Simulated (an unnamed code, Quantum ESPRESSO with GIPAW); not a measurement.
# From a model of B₂O₃ glass to its ¹¹B spectrum

Borate glass of composition B₁₀O₁₅, as a cell of 25 atoms that classical molecular dynamics quenched from the melt and PBE relaxed. GIPAW shieldings (PBE, Quantum ESPRESSO) of its 10 B atoms became shifts by a line fitted to 4 measured values of crystals (zero: BF₃·OEt₂), with a scatter of 0.2 ppm, and field gradients by the unnamed code gave the quadrupolar shapes. The spectrum is drawn for fast spinning at 14.1 T, each atom's line broadened by 1.5 ppm.

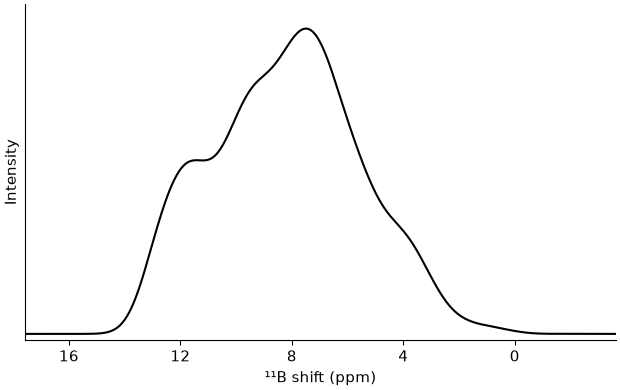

The isotropic shifts run from 14.7 to 9.0 ppm. Each atom has its own shift. A real glass has so many that they merge into a smooth band; with 10 atoms single humps mean little. At 14.1 T the second-order quadrupolar effect moves the lines to the right of these isotropic shifts, by 4.0 ppm on average, and gives them a tail; both fall with the square of the field.

Unless a measurement is named, the values are calculated.

Wall times in the study that this comes from, which may hold more runs than are used here (PBE, B2O3, 25 atoms, k-mesh 2×2×2), on shared hosts:

| program | run | cutoff | hardware | wall time |
| --- | --- | --- | --- | --- |
| unnamed code | cell relaxation | 420 eV | 4 threads of Arm Neoverse V2 | 81 s |
| unnamed code | SCF and fields at the nuclei | 420 eV | 4 threads of Arm Neoverse V2 | 4.8 s |

Each time is that of one step. Some steps read the files of earlier runs, which need not all be listed here.

[This study's Quantum ESPRESSO runs used a patched development version (8.0dev).]
